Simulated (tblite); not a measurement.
# C3H4O (SMILES OC1C=C1) at GFN2-xTB

What is the energy change on altering one bond length of C3H4O at GFN2-xTB? 

The results are computed with tblite 0.8.0.

14 further runs of the same task are left out: 14 set aside as unsound or not needed.

## (1) The system as given

The species is C3H4O (8 atoms), meant as a singlet with charge 0. As SMILES, `OC1C=C1`. The coordinates come from a PBE0-D4/def2-TZVP relaxation. This is one conformer, not always the lowest.

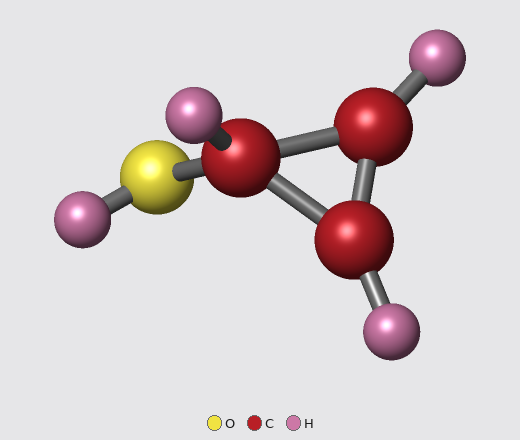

Viewed from a chosen angle; oxygen yellow, carbon red, hydrogen pink.

## (2) Energy and gradient at GFN2-xTB

File xtb_job.py:

```python
import json
import numpy as np
from tblite.interface import Calculator

symbols = ["O", "C", "C", "C", "H", "H", "H", "H"]
numbers = np.array([8, 6, 6, 6, 1, 1, 1, 1])
positions = np.array([  # bohr
    [-1.128544, 1.732312, -2.101186],
    [-0.109415, 0.877211, 0.199177],
    [1.943961, -0.981713, 0.065196],
    [-0.210138, -1.841916, 0.852833],
    [-2.724040, 2.526942, -1.757067],
    [-0.131903, 2.333623, 1.660502],
    [3.878285, -1.327911, -0.469597],
    [-1.343784, -3.426640, 1.444885],
])

calc = Calculator("GFN2-xTB", numbers, positions, charge=0, uhf=0)
calc.set("verbosity", 0)
calc.set("accuracy", 0.1)
calc.add("spin-polarization", 1.0)
sp = calc.singlepoint()

print(f"Total energy: {sp.get('energy') * 27.211386:.8f} eV")
eps = np.atleast_2d(sp.get("orbital-energies")) * 27.211386
occ = np.atleast_2d(sp.get("orbital-occupations"))
filled = occ.sum(axis=0) if eps.shape[0] == 1 else occ[0]
homo = np.nonzero(filled > 0.5)[0].max()
print("  MO   occupation   energy/eV")
for i in range(max(0, homo - 4), min(eps.shape[1], homo + 5)):
    print(f"{i + 1:4d} {filled[i]:10.4f} {eps[0, i]:12.4f}")
mu = sp.get("dipole") * 2.541746
print(f"Dipole moment: {np.linalg.norm(mu):.4f} D, components " + " ".join(f"{c:.4f}" for c in mu))
q = sp.get("charges")
g = sp.get("gradient")
print("atom     charge      dE/dx        dE/dy        dE/dz   (Eh/bohr)")
for i, s in enumerate(symbols):
    print(f"{s:<2}{i + 1:<3} {q[i]:9.4f} {g[i, 0]:12.7f} {g[i, 1]:12.7f} {g[i, 2]:12.7f}")
print(f"gradient norm {np.linalg.norm(g):.6f} Eh/bohr")
out = {k: np.asarray(sp.get(k)).tolist() for k in ("energy", "gradient", "charges", "dipole", "orbital-energies", "orbital-occupations")}
out.update(symbols=symbols, positions=(positions * 0.529177210903).tolist())
json.dump(out, open("results.json", "w"))
```

Launch:

```bash
$ python xtb_job.py
```

Output:

```text
Total energy: -337.73737412 eV
  MO   occupation   energy/eV
   7     1.0000     -13.9158
   8     1.0000     -12.7893
   9     1.0000     -12.0276
  10     1.0000     -11.1961
  11     1.0000     -10.7727
  12     0.0000      -5.9353
  13     0.0000      -0.8011
  14     0.0000       1.4616
  15     0.0000       3.0034
Dipole moment: 1.7662 D, components -0.7639 -0.2005 1.5798
atom     charge      dE/dx        dE/dy        dE/dz   (Eh/bohr)
O 1     -0.4508    0.0005980   -0.0013976   -0.0002454
C 2      0.1238    0.0032671   -0.0135868    0.0006392
C 3     -0.0323   -0.0265819    0.0064357    0.0057234
C 4     -0.0490    0.0148569    0.0190122   -0.0079753
H 5      0.2866    0.0028781   -0.0002779    0.0016791
H 6     -0.0005    0.0002424    0.0004667    0.0000044
H 7      0.0625    0.0092584   -0.0024757   -0.0025660
H 8      0.0597   -0.0045189   -0.0081766    0.0027407
gradient norm 0.042770 Eh/bohr
```

Wall time 0.27 s (1 thread of Intel Xeon at 2.70GHz, shared host).

## (3) The distorted shape at the same level

File start.xyz:

```xyz
8

O     -0.587680     0.300148    -1.730532
C     -0.048380    -0.152352    -0.513232
C      1.038220    -1.136052    -0.584132
C     -0.101680    -1.591252    -0.167332
H     -1.431980     0.720648    -1.548432
H     -0.069800     1.234900     0.878700
H      2.061820    -1.319252    -0.867132
H     -0.701580    -2.429852     0.145968
```

File job.py:

```python
"""GFN2-xTB energy and gradient"""
import json
import numpy as np
from tblite.interface import Calculator
from tblite.interface import symbols_to_numbers

symbols = list(map(str, np.loadtxt("start.xyz", skiprows=2, usecols=0, dtype=str, ndmin=1)))
numbers = np.array(symbols_to_numbers(symbols))
positions = np.loadtxt("start.xyz", skiprows=2, usecols=(1, 2, 3), ndmin=2) / 0.52917721

xtb = Calculator("GFN2-xTB", numbers, positions, charge=0, uhf=0)
xtb.set("verbosity", 0)
xtb.set("accuracy", 0.1)
xtb.add("spin-polarization", 1.0)
res = xtb.singlepoint()

print(f"E(total): {res.get('energy') * 27.211386:.8f} eV")
eps = np.atleast_2d(res.get("orbital-energies")) * 27.211386
occ = np.atleast_2d(res.get("orbital-occupations"))
filled = occ.sum(axis=0) if eps.shape[0] == 1 else occ[0]
homo = np.nonzero(filled > 0.5)[0].max()
print("  MO   occupation   energy/eV")
for i in range(max(0, homo - 4), min(eps.shape[1], homo + 5)):
    print(f"{i + 1:4d} {filled[i]:10.4f} {eps[0, i]:12.4f}")
mu = res.get("dipole") * 2.541746
print(f"dipole: {np.linalg.norm(mu):.4f} D, components " + " ".join(f"{c:.4f}" for c in mu))
q = res.get("charges")
g = res.get("gradient")
print("atom     charge      dE/dx        dE/dy        dE/dz   (Eh/bohr)")
for i, s in enumerate(symbols):
    print(f"{s:<2}{i + 1:<3} {q[i]:9.4f} {g[i, 0]:12.7f} {g[i, 1]:12.7f} {g[i, 2]:12.7f}")
print(f"gradient norm {np.linalg.norm(g):.6f} Eh/bohr")
out = {k: np.asarray(res.get(k)).tolist() for k in ("energy", "gradient", "charges", "dipole", "orbital-energies", "orbital-occupations")}
out.update(symbols=symbols, positions=(positions * 0.529177210903).tolist())
json.dump(out, open("results.json", "w"))
```

Launch:

```bash
$ python job.py
```

Output:

```text
E(total): -334.90671804 eV
  MO   occupation   energy/eV
   7     1.0000     -14.0323
   8     1.0000     -13.2928
   9     1.0000     -12.4345
  10     1.0000     -11.3270
  11     1.0000     -10.4044
  12     0.0000      -7.4793
  13     0.0000      -6.5321
  14     0.0000      -1.1955
  15     0.0000       1.5158
dipole: 1.9397 D, components -0.7478 -1.7882 0.0734
atom     charge      dE/dx        dE/dy        dE/dz   (Eh/bohr)
O 1     -0.4022   -0.0077862   -0.0073179   -0.0286192
C 2      0.1476    0.0028995   -0.0193319   -0.0044675
C 3     -0.0078   -0.0330772   -0.0144776    0.0053686
C 4     -0.0218    0.0301241    0.0066019   -0.0175672
H 5      0.3061    0.0039463   -0.0002002    0.0019943
H 6     -0.1778   -0.0001974    0.0435500    0.0440197
H 7      0.0788    0.0085248   -0.0014403   -0.0025456
H 8      0.0771   -0.0044340   -0.0073839    0.0018169
gradient norm 0.089108 Eh/bohr
```

It took 0.23 s on 1 thread of Intel Xeon at 2.70GHz, shared host.

## (4) Summary of results

At GFN2-xTB:

| quantity | value |
| --- | --- |
| first shape: total energy | -12.41162 Eh |
| first shape: dipole moment | 1.77 D |
| first shape: HOMO energy | -10.77 eV |
| first shape: LUMO energy | -5.94 eV |
| first shape: HOMO–LUMO gap | 4.84 eV |
| first shape: largest force on an atom | 1.437 eV/Å |
| distorted shape: total energy | -12.30759 Eh |
| distorted shape: dipole moment | 1.94 D |
| distorted shape: HOMO energy | -10.40 eV |
| distorted shape: LUMO energy | -7.48 eV |
| distorted shape: HOMO–LUMO gap | 2.93 eV |
| distorted shape: largest force on an atom | 3.184 eV/Å |
| energy change with the C2–H6 bond stretched from 1.092 to 1.965 Å | 2.831 eV |

With the C2–H6 bond stretched from 1.092 to 1.965 Å the energy rises by 2.83 eV (273 kJ/mol). The first shape isn't relaxed at this level, so the change isn't measured from a minimum. The largest force (first shape) is 1.44 eV/Å: the shape isn't a stationary point for this species at this level. Mulliken charges (distorted shape) run from -0.40 on O1 to +0.31 on H5.
